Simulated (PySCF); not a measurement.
Geometry relaxation of C4H11Si (charge −1)

C4H11Si, charge −1, SMILES CC(C)C[SiH2-], computed with PBE0-D3(BJ)/def2-SVP geometry optimisation, gas phase (PySCF 2.14.0).

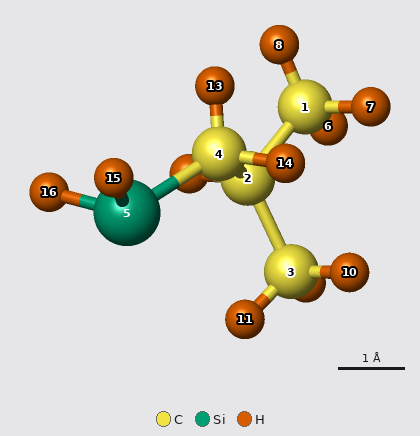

Fig. 1: The input geometry (ball-and-stick view, seen at a tilt; atoms are numbered from 1 in the order of the input). Bond lengths as drawn: C–C 1.51 to 1.64 Å, C–H 1.02 to 1.17 Å, C–Si 1.80 Å and H–Si 1.43 to 1.49 Å.

**Input file**
```
{"job": {"xc": "PBE0", "basis": "def2-SVP", "d3": "d3bj", "grid": 1, "shake": 0.03, "kind": "geom"}, "charge": -1, "multiplicity": 1}
C     -1.252020    -0.685610     1.136150
C     -0.351800    -0.419080    -0.044180
C     -1.143020     0.197200    -1.254290
C      0.946850     0.479930     0.411360
Si     2.355010     0.494220    -0.709630
H     -2.161980    -1.232570     0.813470
H     -1.693870     0.340060     1.471230
H     -0.770300    -1.077180     1.955790
H      0.031430    -1.378430    -0.277650
H     -1.473110     1.194810    -0.958060
H     -0.463030     0.281690    -2.080780
H     -1.917400    -0.420380    -1.491250
H      1.106370     0.147750     1.372450
H      0.449880     1.510490     0.597830
H      3.391050     1.347700    -0.067470
H      2.911570    -0.814540    -0.808540
```

The first line tells a small driver script what to run in PySCF; the rest is the geometry in Å.

Machine: 1 CPU thread, shared host.

Command:
```bash
OMP_NUM_THREADS=1 python <driver script> task.json out
```

**Output**
```
step   0  E = -447.95229863  max force = 0.099342
step   1  E = -448.00392451  max force = 0.013749
step   2  E = -448.00849798  max force = 0.004842
step   3  E = -448.00929263  max force = 0.002310
step   4  E = -448.00939579  max force = 0.001024
step   5  E = -448.00945048  max force = 0.000428
step   6  E = -448.00948468  max force = 0.000772
step   7  E = -448.00950514  max force = 0.000552
step   8  E = -448.00951476  max force = 0.000285
optimisation converged
```

**Trajectory as extended XYZ (Å, eV, eV/Å), 9 frames, from step=0 to step=8**
```
16
Properties=species:S:1:pos:R:3:forces:R:3 step=0 energy=-12189.40292
C    -1.2520   -0.6856    1.1361   -2.8511   3.6447  -2.0187
C    -0.3518   -0.4191   -0.0442    0.8368   2.3190   0.0927
C    -1.1430    0.1972   -1.2543    3.2877   0.8475   2.6013
C     0.9468    0.4799    0.4114   -5.1084   0.7542  -0.5833
Si    2.3550    0.4942   -0.7096    0.4030   2.3602  -3.8296
H    -2.1620   -1.2326    0.8135    0.2920  -0.3764   0.3220
H    -1.6939    0.3401    1.4712    0.6172  -1.3168  -0.2050
H    -0.7703   -1.0772    1.9558    1.2916  -1.4496   2.2499
H     0.0314   -1.3784   -0.2777    0.7294  -1.4599  -0.9926
H    -1.4731    1.1948   -0.9581   -0.2931   0.2871  -0.0491
H    -0.4630    0.2817   -2.0808    0.6317   0.2471  -0.7597
H    -1.9174   -0.4204   -1.4912   -2.8801  -1.9260  -0.8892
H     1.1064    0.1477    1.3724    0.6671  -1.1059   3.0882
H     0.4499    1.5105    0.5978    0.9644  -0.9541  -0.4642
H     3.3910    1.3477   -0.0675    0.5736   0.0915   0.7729
H     2.9116   -0.8145   -0.8085    0.8380  -1.9627   0.6646
16
Properties=species:S:1:pos:R:3:forces:R:3 step=1 energy=-12190.80773
C    -1.2911   -0.6416    1.1111   -0.2151   0.6920   0.5209
C    -0.3379   -0.3753   -0.0487    0.7070   0.0750   0.7067
C    -1.0848    0.2026   -1.2438   -0.0543  -0.6785  -0.0185
C     0.8663    0.4996    0.4400   -0.3870  -0.6543  -0.3113
Si    2.3684    0.5527   -0.9142   -0.5934   0.0711   0.1412
H    -2.1488   -1.2567    0.8056   -0.0720  -0.4104   0.0739
H    -1.7494    0.3172    1.4658    0.2779  -0.2767  -0.1170
H    -0.7678   -1.0778    1.9998   -0.3251   0.0303  -0.5452
H     0.0928   -1.3664   -0.3195   -0.1098   0.2036  -0.1837
H    -1.4781    1.1959   -0.9804   -0.1693   0.0846  -0.0609
H    -0.3848    0.3231   -2.0885   -0.1097   0.0345   0.0133
H    -1.9334   -0.4804   -1.5329    0.4598   0.5515   0.0497
H     1.0747    0.1402    1.4861    0.3411   0.1710  -0.5877
H     0.5097    1.5374    0.5681   -0.0958   0.1482  -0.0055
H     3.3533    1.2983    0.0095    0.2254  -0.1195   0.1124
H     2.8767   -0.9028   -0.6916    0.1202   0.0777   0.2118
16
Properties=species:S:1:pos:R:3:forces:R:3 step=2 energy=-12190.93218
C    -1.3091   -0.6439    1.1228   -0.0765   0.1247   0.0316
C    -0.3331   -0.3806   -0.0253    0.1392  -0.0708   0.2346
C    -1.0623    0.2069   -1.2240   -0.1176  -0.2026  -0.0911
C     0.8556    0.4903    0.4110   -0.1983   0.0638  -0.0709
Si    2.3275    0.5421   -0.9473   -0.1555  -0.0369   0.2122
H    -2.1583   -1.2854    0.8180    0.0885  -0.0786   0.0355
H    -1.7497    0.3052    1.4802    0.0456   0.0297  -0.0054
H    -0.7990   -1.1042    1.9888   -0.0714  -0.0288  -0.1094
H     0.0906   -1.3611   -0.3243   -0.0944  -0.0068  -0.0613
H    -1.4705    1.2006   -0.9696   -0.0548   0.0182  -0.0089
H    -0.3585    0.3412   -2.0608   -0.0024   0.0319  -0.0054
H    -1.9032   -0.4427   -1.5486    0.1357   0.1475   0.0192
H     1.1506    0.1623    1.4324    0.2039   0.0292  -0.2490
H     0.4846    1.5301    0.5362    0.0053  -0.0078   0.0335
H     3.3325    1.2813   -0.0250    0.0794   0.0015   0.0201
H     2.8679   -0.8762   -0.5981    0.0731  -0.0143   0.0148
16
Properties=species:S:1:pos:R:3:forces:R:3 step=3 energy=-12190.95380
C    -1.3160   -0.6398    1.1278   -0.0068   0.0019  -0.0705
C    -0.3407   -0.3844   -0.0215    0.0208   0.0131  -0.0165
C    -1.0750    0.2028   -1.2226    0.0240   0.0691  -0.0062
C     0.8488    0.4906    0.3938   -0.0760   0.1188  -0.0149
Si    2.3342    0.5372   -0.9329    0.0148  -0.0205  -0.0280
H    -2.1562   -1.2951    0.8284    0.0174   0.0260  -0.0026
H    -1.7452    0.3117    1.4879   -0.0140   0.0154   0.0102
H    -0.8071   -1.1140    1.9803    0.0359  -0.0206   0.0723
H     0.0670   -1.3659   -0.3349   -0.0208  -0.0300   0.0121
H    -1.4959    1.1935   -0.9695    0.0006  -0.0135   0.0120
H    -0.3731    0.3498   -2.0587    0.0288   0.0172   0.0069
H    -1.9089   -0.4365   -1.5583   -0.0277  -0.0639  -0.0066
H     1.2003    0.1696    1.3912    0.0480  -0.0693   0.0004
H     0.4812    1.5305    0.5324    0.0094  -0.0426  -0.0009
H     3.3481    1.2830   -0.0152   -0.0461   0.0077   0.0172
H     2.9042   -0.8670   -0.5617   -0.0083  -0.0090   0.0149
16
Properties=species:S:1:pos:R:3:forces:R:3 step=4 energy=-12190.95661
C    -1.3112   -0.6367    1.1287   -0.0052  -0.0015  -0.0287
C    -0.3400   -0.3845   -0.0239   -0.0169   0.0040  -0.0253
C    -1.0747    0.2034   -1.2242    0.0050   0.0411  -0.0023
C     0.8471    0.4903    0.3874   -0.0169   0.0527  -0.0015
Si    2.3304    0.5355   -0.9381    0.0425  -0.0142   0.0134
H    -2.1514   -1.2919    0.8324   -0.0138   0.0105  -0.0018
H    -1.7388    0.3163    1.4886   -0.0074  -0.0038   0.0017
H    -0.8004   -1.1103    1.9822    0.0207  -0.0003   0.0317
H     0.0641   -1.3675   -0.3385   -0.0086  -0.0174   0.0209
H    -1.5022    1.1903   -0.9675   -0.0046  -0.0118   0.0088
H    -0.3694    0.3584   -2.0565    0.0109   0.0077   0.0076
H    -1.9032   -0.4421   -1.5631   -0.0170  -0.0373  -0.0165
H     1.2109    0.1597    1.3773    0.0261  -0.0369   0.0030
H     0.4804    1.5278    0.5334   -0.0016  -0.0057   0.0116
H     3.3257    1.2830   -0.0021   -0.0095   0.0221  -0.0142
H     2.8982   -0.8657   -0.5498   -0.0036  -0.0092  -0.0083
16
Properties=species:S:1:pos:R:3:forces:R:3 step=5 energy=-12190.95810
C    -1.3126   -0.6345    1.1288    0.0083  -0.0010   0.0138
C    -0.3411   -0.3853   -0.0243   -0.0104   0.0036  -0.0179
C    -1.0747    0.2032   -1.2251   -0.0031  -0.0021  -0.0009
C     0.8476    0.4880    0.3866    0.0072  -0.0187   0.0086
Si    2.3308    0.5362   -0.9391    0.0220  -0.0049  -0.0098
H    -2.1549   -1.2877    0.8345   -0.0074  -0.0003  -0.0021
H    -1.7393    0.3198    1.4866   -0.0037  -0.0007  -0.0002
H    -0.8017   -1.1054    1.9856   -0.0029   0.0095  -0.0104
H     0.0604   -1.3701   -0.3373   -0.0034  -0.0033   0.0177
H    -1.5116    1.1846   -0.9646   -0.0112  -0.0059   0.0037
H    -0.3642    0.3680   -2.0514   -0.0017   0.0043   0.0019
H    -1.8957   -0.4503   -1.5711    0.0079   0.0007  -0.0113
H     1.2206    0.1454    1.3696   -0.0032  -0.0056  -0.0009
H     0.4819    1.5238    0.5423    0.0003   0.0091   0.0184
H     3.3184    1.2947   -0.0044    0.0007   0.0083  -0.0102
H     2.9019   -0.8642   -0.5502    0.0006   0.0070  -0.0002
16
Properties=species:S:1:pos:R:3:forces:R:3 step=6 energy=-12190.95903
C    -1.3158   -0.6317    1.1291    0.0054   0.0073   0.0288
C    -0.3426   -0.3872   -0.0235   -0.0038   0.0112  -0.0119
C    -1.0740    0.2019   -1.2259    0.0012  -0.0242   0.0051
C     0.8492    0.4825    0.3884    0.0162  -0.0397  -0.0007
Si    2.3295    0.5387   -0.9422   -0.0033  -0.0013  -0.0163
H    -2.1602   -1.2829    0.8359   -0.0003  -0.0064  -0.0001
H    -1.7414    0.3245    1.4839    0.0027  -0.0036  -0.0042
H    -0.8064   -1.1000    1.9887   -0.0123   0.0069  -0.0233
H     0.0564   -1.3741   -0.3336   -0.0020   0.0019   0.0089
H    -1.5226    1.1769   -0.9617   -0.0103  -0.0007   0.0005
H    -0.3582    0.3784   -2.0454   -0.0052   0.0030  -0.0013
H    -1.8857   -0.4583   -1.5825    0.0167   0.0158  -0.0014
H     1.2297    0.1279    1.3645   -0.0197   0.0088  -0.0008
H     0.4853    1.5169    0.5566    0.0031   0.0088   0.0158
H     3.3120    1.3101   -0.0135    0.0051   0.0000  -0.0023
H     2.9102   -0.8575   -0.5522    0.0065   0.0123   0.0031
16
Properties=species:S:1:pos:R:3:forces:R:3 step=7 energy=-12190.95959
C    -1.3195   -0.6290    1.1296    0.0004   0.0069   0.0182
C    -0.3439   -0.3896   -0.0223    0.0001   0.0081  -0.0017
C    -1.0723    0.2002   -1.2259   -0.0004  -0.0203   0.0009
C     0.8508    0.4756    0.3908    0.0217  -0.0284  -0.0092
Si    2.3270    0.5418   -0.9462   -0.0165   0.0016  -0.0088
H    -2.1654   -1.2786    0.8366    0.0032  -0.0061   0.0008
H    -1.7433    0.3290    1.4813    0.0031  -0.0008  -0.0030
H    -0.8125   -1.0962    1.9908   -0.0086   0.0003  -0.0146
H     0.0523   -1.3784   -0.3295   -0.0015   0.0011   0.0008
H    -1.5308    1.1699   -0.9592   -0.0051   0.0018  -0.0015
H    -0.3527    0.3863   -2.0401   -0.0035   0.0022  -0.0016
H    -1.8762   -0.4641   -1.5917    0.0100   0.0127   0.0027
H     1.2347    0.1125    1.3623   -0.0175   0.0089   0.0029
H     0.4890    1.5091    0.5702    0.0045   0.0050   0.0072
H     3.3060    1.3252   -0.0242    0.0036  -0.0021   0.0023
H     2.9227   -0.8475   -0.5561    0.0066   0.0090   0.0044
16
Properties=species:S:1:pos:R:3:forces:R:3 step=8 energy=-12190.95985
C    -1.3216   -0.6278    1.1299   -0.0019   0.0037   0.0024
C    -0.3448   -0.3916   -0.0218    0.0022   0.0059   0.0043
C    -1.0716    0.1988   -1.2259    0.0009  -0.0064   0.0000
C     0.8522    0.4704    0.3920    0.0109  -0.0096  -0.0130
Si    2.3255    0.5443   -0.9485   -0.0147  -0.0005   0.0037
H    -2.1684   -1.2763    0.8369    0.0024  -0.0023   0.0006
H    -1.7435    0.3315    1.4801    0.0017  -0.0004  -0.0007
H    -0.8164   -1.0956    1.9913   -0.0016  -0.0026  -0.0020
H     0.0491   -1.3817   -0.3276   -0.0002   0.0004  -0.0030
H    -1.5345    1.1663   -0.9582    0.0001   0.0014  -0.0010
H    -0.3509    0.3893   -2.0380   -0.0005   0.0008  -0.0002
H    -1.8724   -0.4664   -1.5958    0.0015   0.0029   0.0027
H     1.2358    0.1042    1.3623   -0.0080   0.0019   0.0030
H     0.4920    1.5037    0.5768    0.0025   0.0014   0.0000
H     3.3014    1.3355   -0.0299    0.0003   0.0008   0.0016
H     2.9339   -0.8387   -0.5570    0.0045   0.0025   0.0016
```

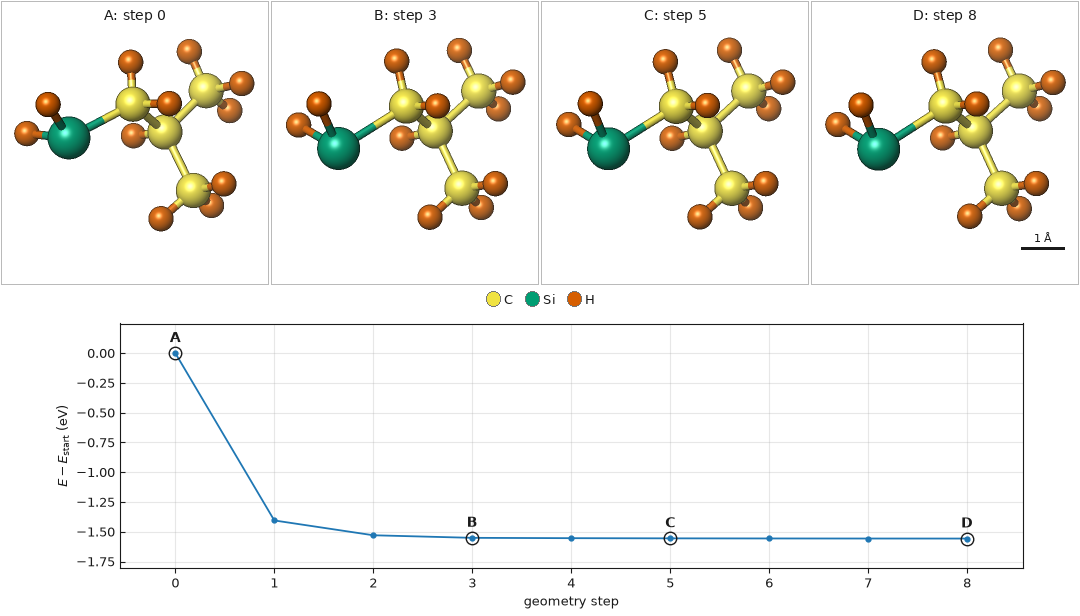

Fig. 2: Frames of the relaxation (ball-and-stick view, seen at a tilt) above the curves, on which the letters mark them (steps are counted from 0).

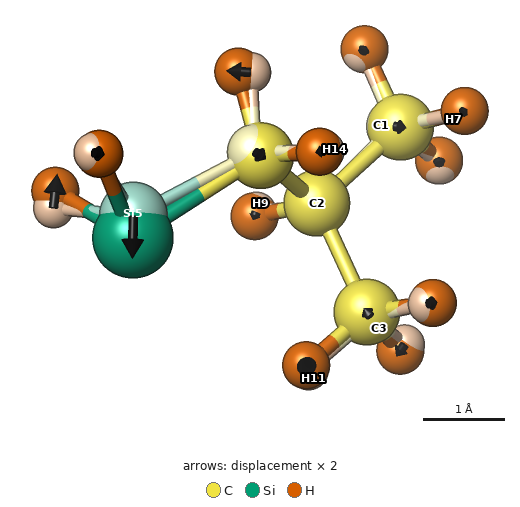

Fig. 3: Start (faint) and end (solid) with the displacements as black arrows, magnified 2 times (ball-and-stick view, seen at a tilt). The two geometries are laid on each other by the best rigid fit. Si5 moves most after the best rigid fit: 0.27 Å. Largest moves by element: Si 0.27 Å, H 0.22 Å, C 0.09 Å. Among the contacts that change: C4–Si5 1.800 → 1.993 Å, Si5–H16 1.426 → 1.561 Å, C2–C4 1.644 → 1.532 Å, C3–H12 1.018 → 1.105 Å. Among the angles that change: C4–Si5–H16 110.0° → 95.0°, H15–Si5–H16 106.5° → 93.3°, C4–Si5–H15 106.3° → 94.9°. The energy falls by 1.557 eV in 8 geometry steps. Largest force component: 5.1 eV/Å at the start, 0.015 eV/Å at the end. (Atoms are counted from 1 in the order of the input.)

**Summary**

| quantity | value |
| --- | --- |
| outcome | converged |
| total energy | −448.009515 hartree |
| point group | C1 |
| wall time | 96 s |
| peak memory | 0.52 GiB |

Hardware used: one thread of AMD EPYC. The machine was shared with other jobs.
